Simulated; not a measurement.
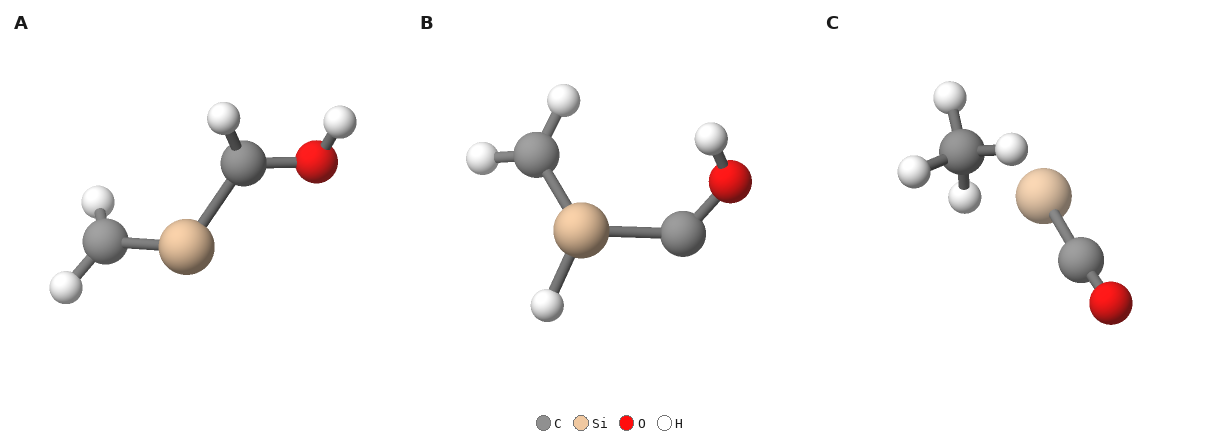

3 stationary structures of one formula. Geometries: PBE-D4/def2-SVP. Electronic energies: PBE-D4/def2-SVP, without zero-point energy. No frequency run is at hand to confirm each as a minimum. Each is one conformer, not always the lowest.

Which is lowest in energy, and by how much?

C is lowest (C1); A lies 71.5 kJ/mol above it (C1), B lies 175.2 kJ/mol above it (C1).

Cost: 3 timed runs behind this (inputs of 8 atoms) needed 24 to 41 s of wall time each, on 2 threads of Arm Neoverse N1. The hosts were shared with other jobs. The program was a development build.
